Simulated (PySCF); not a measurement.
**C2H8O4Si3 (SMILES C=C[Si]1(O)O[SiH2]O[SiH2]O1): density, localisation and related maps**

| atom | x (Å) | y (Å) | z (Å) |
| --- | --- | --- | --- |
| O | -0.9032 | -0.4275 | -1.2649 |
| Si | -2.3605 | 0.0062 | -0.5984 |
| O | -2.0509 | 1.1049 | 0.6119 |
| Si | -0.6292 | 1.7532 | 1.1793 |
| O | 0.6106 | 1.1079 | 0.2830 |
| Si | 0.6786 | -0.1105 | -0.8491 |
| O | 1.5127 | 0.3534 | -2.1869 |
| C | 1.5080 | -1.5863 | -0.1249 |
| C | 1.9419 | -1.6066 | 1.1404 |
| H | -3.0321 | -1.1870 | -0.0210 |
| H | -3.2029 | 0.6462 | -1.6425 |
| H | -0.4552 | 1.3841 | 2.6092 |
| H | -0.6495 | 3.2280 | 1.0009 |
| H | 1.1182 | 1.0337 | -2.7403 |
| H | 1.6420 | -2.4802 | -0.7462 |
| H | 1.8359 | -0.7335 | 1.7936 |
| H | 2.4260 | -2.4869 | 1.5771 |

Geometry: PBE0-D3(BJ)/def2-SVP.

Method: PBE0/pcSseg-1, SCF density, gas phase, non-relativistic (PySCF).

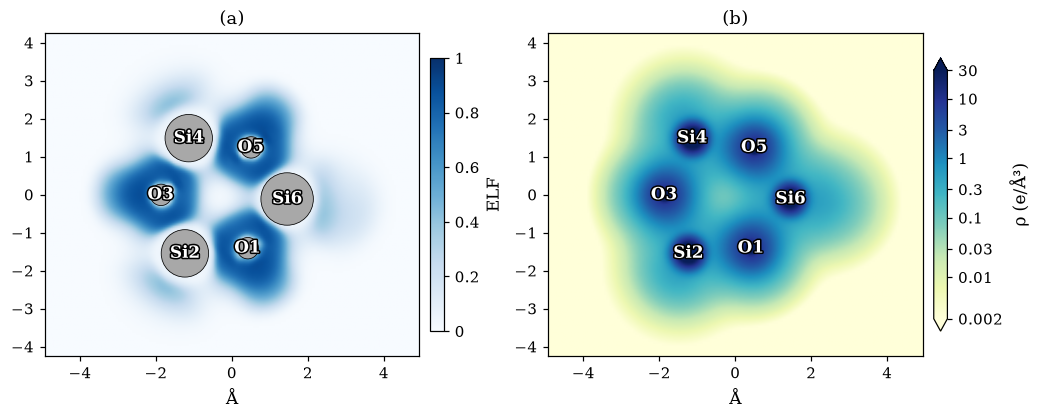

Figure 1. (a) electron localisation function; (b) total electron density on the plane of atoms O1, Si2 and O3. Grey discs cover the atomic cores in the ELF map.

**What do the fields say about this system?**

- The section cuts through O and Si sites.
- Si–O (1.66 Å): ρ is about 1.1 e/Å³ halfway; the ELF peaks at about 0.85 between the atoms: a shared but strongly polarised pair.
- The ELF also peaks beside O1, O3 and O5, away from the bonds: lone-pair regions.

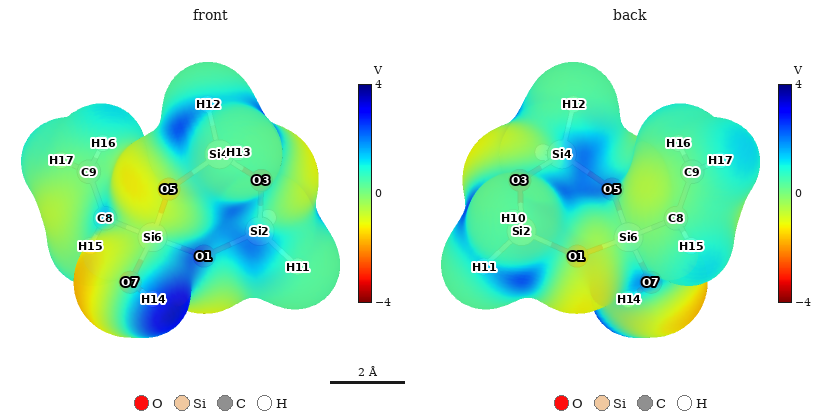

Figure 2. The electrostatic potential painted on the density surface at 0.004 e/bohr³, seen from the front and from behind; the colour scale runs from red (negative) to blue (positive).

**Describe the electrostatic potential map.**

The most negative region (about −1.6 V) lies over O7, the most positive (about +3.2 V) over H14. O7 is a likely acceptor of a hydrogen bond.

Cost: the PBE0/pcSseg-1 NMR shielding run behind this (17 atoms in its input) needed 41 s (wall time) on one thread of Arm Neoverse V2, with a peak memory of 1.3 GiB. The host was shared, so the time is rough.
